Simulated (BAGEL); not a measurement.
**triplet GaH5S at 4 levels**

Wanted: a comparison of 4 runs (UHF/3-21G, ROHF/6-31G*, UHF/6-31G*, ROHF/def2-TZVP) of triplet GaH5S. 

The calculation is run with BAGEL 1.2.2.

6 further runs of the same task are left out: 5 that didn't finish, 1 set aside as unsound or not needed.

## (1) Starting point

GaH5S: 7 atoms, total charge 0, spin state triplet. SMILES of the parent species: `[H][Ga]([H])([H])<-[SH2]`. Geometry: a GFN2-xTB relaxation, a rough one for these elements and not checked as a minimum. That shape belongs to the parent species and isn't relaxed for this state.

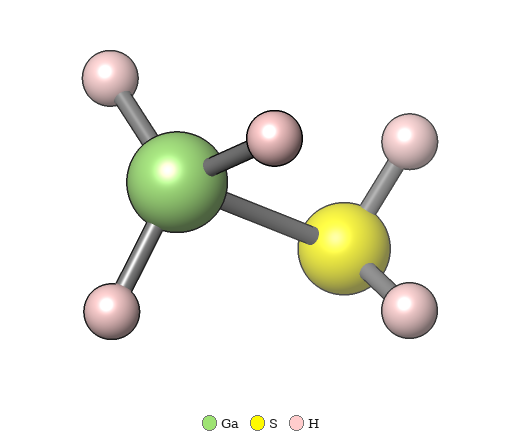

The structure, seen from a chosen angle (gallium green, sulfur yellow, hydrogen pink).

## (2) A single-point energy at UHF/3-21G (density fitting with qzvpp-jkfit) (run 1)

input.json

```json
{ "bagel": [

{
  "title": "molecule",
  "basis": "3-21g",
  "df_basis": "qzvpp-jkfit",
  "angstrom": true,
  "geometry": [
    { "atom": "Ga", "xyz": [    0.135150,   -0.228190,   -1.006970 ] },
    { "atom": "S", "xyz": [    0.147170,   -0.250200,    1.512210 ] },
    { "atom": "H", "xyz": [    0.511150,    1.032540,    1.566350 ] },
    { "atom": "H", "xyz": [   -1.151550,    0.052790,    1.561520 ] },
    { "atom": "H", "xyz": [    1.654590,   -0.188910,   -1.262680 ] },
    { "atom": "H", "xyz": [   -0.645400,    1.112110,   -1.113390 ] },
    { "atom": "H", "xyz": [   -0.651100,   -1.530120,   -1.257050 ] }
  ]
},
{ "title": "uhf", "nopen": 2 },
{ "title": "print", "file": "orbitals.molden", "orbitals": true }

]}
```

Started as:

```
$ BAGEL_NUM_THREADS=1 BAGEL input.json > input.out
```

Log:

```text
* using 1 threads per process

  ===============================================================
  ===============================================================

  *** Geometry ***

  { "atom" : "Ga", "xyz" : [      0.255396,     -0.431217,     -1.902898 ] },
  { "atom" : "S", "xyz" : [      0.278111,     -0.472809,      2.857663 ] },
  { "atom" : "H", "xyz" : [      0.965934,      1.951218,      2.959973 ] },
  { "atom" : "H", "xyz" : [     -2.176114,      0.099759,      2.950845 ] },
  { "atom" : "H", "xyz" : [      3.126722,     -0.356988,     -2.386119 ] },
  { "atom" : "H", "xyz" : [     -1.219629,      2.101583,     -2.104002 ] },
  { "atom" : "H", "xyz" : [     -1.230401,     -2.891508,     -2.375480 ] },

  Number of auxiliary basis functions:      484

  Since a DF basis is specified, we compute 2- and 3-index integrals:
    o Being stored without compression. Storage requirement is 0.008 GB

  Number of basis functions:       45
  Number of electrons      :       52

    * METHOD: MOLECULE                             0.15

  *** Open-shell HF ***

  === Nuclear Repulsion ===
   170.0242836985

      * DIIS with orbital gradients will be used.

  === UHF iteration (3-21g) ===
      0      -2311.91093847          0.02065398           0.08
      1      -2311.96749148          0.00630412           0.07
      2      -2311.97807120          0.00400618           0.07
      3      -2311.98469499          0.00167338           0.07
      4      -2311.98625619          0.00059328           0.07
      5      -2311.98650426          0.00030597           0.07
      6      -2311.98666747          0.00014190           0.07
      7      -2311.98671761          0.00004631           0.07
      8      -2311.98672333          0.00001703           0.07
      9      -2311.98672393          0.00000761           0.07
     10      -2311.98672403          0.00000496           0.07
     11      -2311.98672407          0.00000340           0.07
     12      -2311.98672408          0.00000272           0.07
     13      -2311.98672409          0.00000239           0.07
     14      -2311.98672410          0.00000201           0.07
     15      -2311.98672411          0.00000170           0.07
     16      -2311.98672412          0.00000123           0.07
     17      -2311.98672412          0.00000052           0.07
     18      -2311.98672412          0.00000029           0.07
     19      -2311.98672412          0.00000019           0.07
     20      -2311.98672412          0.00000013           0.07
     21      -2311.98672412          0.00000007           0.07
     22      -2311.98672412          0.00000004           0.07
     23      -2311.98672412          0.00000003           0.07
     24      -2311.98672412          0.00000003           0.07
     25      -2311.98672412          0.00000002           0.07
     26      -2311.98672412          0.00000002           0.07
     27      -2311.98672412          0.00000002           0.07
     28      -2311.98672412          0.00000001           0.07
     29      -2311.98672412          0.00000001           0.07
    * SCF iteration converged.

    * S^2 (UHF) is 2.0094

    * Permanent dipole moment:
           (    0.803111,    -1.375118,    -1.676547) a.u.

    * METHOD: UHF                                  2.34

    * METHOD: PRINT                                0.00

  ===============================================================
```

It took 2.7 s on 1 thread of Arm Neoverse V2, shared host; peak memory 0.082 GiB.

## (3) A single-point energy at ROHF/6-31G(d) (density fitting with qzvpp-jkfit, spherical functions) (run 2)

input.json: that of step 2 with these lines changed.

```diff
@@ -4,5 +4,5 @@
   "title": "molecule",
-  "basis": "3-21g",
+  "basis": "6-31gs.json",
   "df_basis": "qzvpp-jkfit",
-  "angstrom": true,
+  "angstrom": "true",
   "geometry": [
@@ -17,4 +17,4 @@
 },
-{ "title": "uhf", "nopen": 2 },
-{ "title": "print", "file": "orbitals.molden", "orbitals": true }
+{ "title": "rohf", "nopen": 2 },
+{ "title": "print", "file": "orbitals.molden", "orbitals": "true" }
```

The basis set 6-31G* is read from a file made from the Basis Set Exchange's data (not shown).

Started as:

```
$ BAGEL_NUM_THREADS=1 BAGEL input.json > input.out
```

Log:

```text
* using 1 threads per process

  ===============================================================
  ===============================================================

  *** Geometry ***

  { "atom" : "Ga", "xyz" : [      0.255396,     -0.431217,     -1.902898 ] },
  { "atom" : "S", "xyz" : [      0.278111,     -0.472809,      2.857663 ] },
  { "atom" : "H", "xyz" : [      0.965934,      1.951218,      2.959973 ] },
  { "atom" : "H", "xyz" : [     -2.176114,      0.099759,      2.950845 ] },
  { "atom" : "H", "xyz" : [      3.126722,     -0.356988,     -2.386119 ] },
  { "atom" : "H", "xyz" : [     -1.219629,      2.101583,     -2.104002 ] },
  { "atom" : "H", "xyz" : [     -1.230401,     -2.891508,     -2.375480 ] },

  Number of auxiliary basis functions:      484

  Since a DF basis is specified, we compute 2- and 3-index integrals:
    o Being stored without compression. Storage requirement is 0.014 GB

  Number of basis functions:       60
  Number of electrons      :       52

    * METHOD: MOLECULE                             0.20

  *** Open-shell HF ***

  === Nuclear Repulsion ===
   170.0242836985

      * DIIS with orbital gradients will be used.

  === ROHF iteration (6-31gs.json) ===
      0      -2323.00915213          0.02072207           0.11
      1      -2323.06471376          0.01184659           0.11
      2      -2323.07802409          0.00821382           0.10
      3      -2323.08428392          0.00300236           0.10
      4      -2323.08976861          0.00149402           0.10
      5      -2323.09231004          0.00060941           0.10
      6      -2323.09332269          0.00036161           0.10
      7      -2323.09374952          0.00019772           0.10
      8      -2323.09397294          0.00007662           0.10
      9      -2323.09402422          0.00003192           0.10
     10      -2323.09403851          0.00001538           0.10
     11      -2323.09403995          0.00000986           0.10
     12      -2323.09404147          0.00000560           0.11
     13      -2323.09404116          0.00000265           0.10
     14      -2323.09404119          0.00000178           0.10
     15      -2323.09404116          0.00000067           0.10
     16      -2323.09404124          0.00000022           0.10
     17      -2323.09404128          0.00000010           0.10
     18      -2323.09404128          0.00000004           0.10
     19      -2323.09404129          0.00000002           0.10
     20      -2323.09404129          0.00000001           0.10
    * SCF iteration converged.

    * S^2 (ROHF) is 2.0000

    * Permanent dipole moment:
           (    0.721273,    -1.236392,    -1.876759) a.u.

    * METHOD: ROHF                                 2.34

    * METHOD: PRINT                                0.01

  ===============================================================
```

Run time: 2.7 s. Hardware: 1 thread of Arm Neoverse V2, shared host; peak memory 0.093 GiB.

## (4) A single-point energy at UHF/6-31G(d) (density fitting with qzvpp-jkfit, spherical functions) (run 3)

job.json

```json
{ "bagel": [

{
  "title": "molecule",
  "basis": "6-31gs.json",
  "df_basis": "qzvpp-jkfit",
  "angstrom": true,
  "geometry": [
    { "atom": "Ga", "xyz": [    0.135150,   -0.228190,   -1.006970 ] },
    { "atom": "S", "xyz": [    0.147170,   -0.250200,    1.512210 ] },
    { "atom": "H", "xyz": [    0.511150,    1.032540,    1.566350 ] },
    { "atom": "H", "xyz": [   -1.151550,    0.052790,    1.561520 ] },
    { "atom": "H", "xyz": [    1.654590,   -0.188910,   -1.262680 ] },
    { "atom": "H", "xyz": [   -0.645400,    1.112110,   -1.113390 ] },
    { "atom": "H", "xyz": [   -0.651100,   -1.530120,   -1.257050 ] }
  ]
},
{
  "title": "uhf",
  "nopen": 2
},
{
  "title": "print",
  "file": "orbitals.molden",
  "orbitals": true
}

]}
```

The basis set 6-31G* is read from a file made from the Basis Set Exchange's data (not shown).

Started as:

```
$ BAGEL_NUM_THREADS=1 BAGEL job.json > job.out
```

Log:

```text
* using 1 threads per process

  ===============================================================
  ===============================================================

  *** Geometry ***

  { "atom" : "Ga", "xyz" : [      0.255396,     -0.431217,     -1.902898 ] },
  { "atom" : "S", "xyz" : [      0.278111,     -0.472809,      2.857663 ] },
  { "atom" : "H", "xyz" : [      0.965934,      1.951218,      2.959973 ] },
  { "atom" : "H", "xyz" : [     -2.176114,      0.099759,      2.950845 ] },
  { "atom" : "H", "xyz" : [      3.126722,     -0.356988,     -2.386119 ] },
  { "atom" : "H", "xyz" : [     -1.219629,      2.101583,     -2.104002 ] },
  { "atom" : "H", "xyz" : [     -1.230401,     -2.891508,     -2.375480 ] },

  Number of auxiliary basis functions:      484

  Since a DF basis is specified, we compute 2- and 3-index integrals:
    o Being stored without compression. Storage requirement is 0.014 GB

  Number of basis functions:       60
  Number of electrons      :       52

    * METHOD: MOLECULE                             0.20

  *** Open-shell HF ***

  === Nuclear Repulsion ===
   170.0242836985

      * DIIS with orbital gradients will be used.

  === UHF iteration (6-31gs.json) ===
      0      -2323.00915213          0.02072207           0.11
      1      -2323.06972521          0.01167001           0.10
      2      -2323.08278971          0.00799432           0.11
      3      -2323.08800240          0.00253610           0.11
      4      -2323.09269020          0.00118864           0.10
      5      -2323.09465607          0.00060322           0.10
      6      -2323.09564121          0.00032487           0.10
      7      -2323.09610431          0.00015713           0.10
      8      -2323.09625991          0.00007219           0.10
      9      -2323.09629636          0.00004034           0.10
     10      -2323.09630634          0.00002731           0.10
     11      -2323.09631106          0.00001639           0.10
     12      -2323.09631208          0.00001018           0.11
     13      -2323.09631236          0.00000522           0.11
     14      -2323.09631243          0.00000317           0.10
     15      -2323.09631246          0.00000137           0.10
     16      -2323.09631246          0.00000099           0.10
     17      -2323.09631246          0.00000082           0.11
     18      -2323.09631246          0.00000067           0.10
     19      -2323.09631246          0.00000050           0.10
     20      -2323.09631247          0.00000039           0.10
     21      -2323.09631247          0.00000028           0.10
     22      -2323.09631247          0.00000018           0.10
     23      -2323.09631247          0.00000010           0.10
     24      -2323.09631247          0.00000008           0.10
     25      -2323.09631247          0.00000006           0.10
     26      -2323.09631247          0.00000004           0.10
     27      -2323.09631247          0.00000003           0.10
     28      -2323.09631247          0.00000002           0.10
     29      -2323.09631247          0.00000002           0.11
     30      -2323.09631247          0.00000002           0.10
     31      -2323.09631247          0.00000001           0.10
     32      -2323.09631247          0.00000001           0.10
    * SCF iteration converged.

    * S^2 (UHF) is 2.0077

    * Permanent dipole moment:
           (    0.702733,    -1.204508,    -1.858608) a.u.

    * METHOD: UHF                                  3.61

    * METHOD: PRINT                                0.01

  ===============================================================
```

Run time: 4.2 s. Hardware: 1 thread of Arm Neoverse V2, shared host; peak memory 0.093 GiB.

## (5) The energy at ROHF/def2-TZVP (density fitting with qzvpp-jkfit) (run 4)

input.json

```json
{ "bagel" : [

{
  "title" : "molecule",
  "basis" : "def2-tzvp.json",
  "df_basis" : "qzvpp-jkfit",
  "angstrom" : true,
  "geometry" : [
    { "atom" : "Ga", "xyz" : [       0.135150,      -0.228190,      -1.006970 ] },
    { "atom" : "S", "xyz" : [       0.147170,      -0.250200,       1.512210 ] },
    { "atom" : "H", "xyz" : [       0.511150,       1.032540,       1.566350 ] },
    { "atom" : "H", "xyz" : [      -1.151550,       0.052790,       1.561520 ] },
    { "atom" : "H", "xyz" : [       1.654590,      -0.188910,      -1.262680 ] },
    { "atom" : "H", "xyz" : [      -0.645400,       1.112110,      -1.113390 ] },
    { "atom" : "H", "xyz" : [      -0.651100,      -1.530120,      -1.257050 ] }
  ]
},

{
  "title" : "rohf",
  "nopen" : 2
},

{
  "title" : "print",
  "file" : "orbitals.molden",
  "orbitals" : true
}

]}
```

The basis set def2-TZVP is read from a file made from the Basis Set Exchange's data (not shown).

Started as:

```
$ BAGEL_NUM_THREADS=1 BAGEL input.json > input.out
```

Log:

```text
* using 1 threads per process

  ===============================================================
  ===============================================================

  *** Geometry ***

  { "atom" : "Ga", "xyz" : [      0.255396,     -0.431217,     -1.902898 ] },
  { "atom" : "S", "xyz" : [      0.278111,     -0.472809,      2.857663 ] },
  { "atom" : "H", "xyz" : [      0.965934,      1.951218,      2.959973 ] },
  { "atom" : "H", "xyz" : [     -2.176114,      0.099759,      2.950845 ] },
  { "atom" : "H", "xyz" : [      3.126722,     -0.356988,     -2.386119 ] },
  { "atom" : "H", "xyz" : [     -1.219629,      2.101583,     -2.104002 ] },
  { "atom" : "H", "xyz" : [     -1.230401,     -2.891508,     -2.375480 ] },

  Number of auxiliary basis functions:      484

  Since a DF basis is specified, we compute 2- and 3-index integrals:
    o Being stored without compression. Storage requirement is 0.051 GB

  Number of basis functions:      115
  Number of electrons      :       52

    * METHOD: MOLECULE                             0.27

  *** Open-shell HF ***

  === Nuclear Repulsion ===
   170.0242836985

      * DIIS with orbital gradients will be used.

  === ROHF iteration (def2-tzvp.json) ===
      0      -2323.33642467          0.01547216           0.24
      1      -2323.39305678          0.00773905           0.24
      2      -2323.40872982          0.00482744           0.24
      3      -2323.41650773          0.00266790           0.24
      4      -2323.42375598          0.00151899           0.24
      5      -2323.42733004          0.00087384           0.24
      6      -2323.42959184          0.00045456           0.24
      7      -2323.43051446          0.00022791           0.24
      8      -2323.43079754          0.00007818           0.24
      9      -2323.43083954          0.00002329           0.24
     10      -2323.43084537          0.00001379           0.24
     11      -2323.43084457          0.00000734           0.24
     12      -2323.43084546          0.00000345           0.24
     13      -2323.43084528          0.00000206           0.24
     14      -2323.43084534          0.00000141           0.24
     15      -2323.43084536          0.00000078           0.24
     16      -2323.43084536          0.00000036           0.24
     17      -2323.43084534          0.00000024           0.24
     18      -2323.43084534          0.00000016           0.24
     19      -2323.43084534          0.00000009           0.24
     20      -2323.43084534          0.00000005           0.24
     21      -2323.43084534          0.00000003           0.24
     22      -2323.43084534          0.00000001           0.23
     23      -2323.43084534          0.00000001           0.24
    * SCF iteration converged.

    * S^2 (ROHF) is 2.0000

    * Permanent dipole moment:
           (    0.605252,    -1.038706,    -1.839158) a.u.

    * METHOD: ROHF                                 6.08

    * METHOD: PRINT                                0.02

  ===============================================================
```

Wall time 6.6 s (1 thread of Arm Neoverse V2, shared host); peak memory 0.16 GiB.

## (6) Overview of the runs

| run | level | energy (Eh) | dipole moment (D) | ⟨S²⟩ | wall time |
| --- | --- | --- | --- | --- | --- |
| 1 | UHF/3-21G (density fitting with qzvpp-jkfit) | -2311.986724 | 5.88 | 2.009 | 2.7 s |
| 2 | ROHF/6-31G* (density fitting with qzvpp-jkfit, spherical functions) | -2323.094041 | 6.00 | 2.000 | 2.7 s |
| 3 | UHF/6-31G* (density fitting with qzvpp-jkfit, spherical functions) | -2323.096312 | 5.91 | 2.008 | 4.2 s |
| 4 | ROHF/def2-TZVP (density fitting with qzvpp-jkfit) | -2323.430845 | 5.58 | 2.000 | 6.6 s |

## (7) Results

| quantity | value |
| --- | --- |
| run 4: total energy | -2323.43085 Eh |
| run 4: dipole moment | 5.58 D |
| run 4: ⟨S²⟩ | 2.000 |

The dipole moment (its size) runs from 5.58 D (ROHF/def2-TZVP) to 6.00 D (ROHF/6-31G*). All runs together took 16 s, the longest 6.6 s.
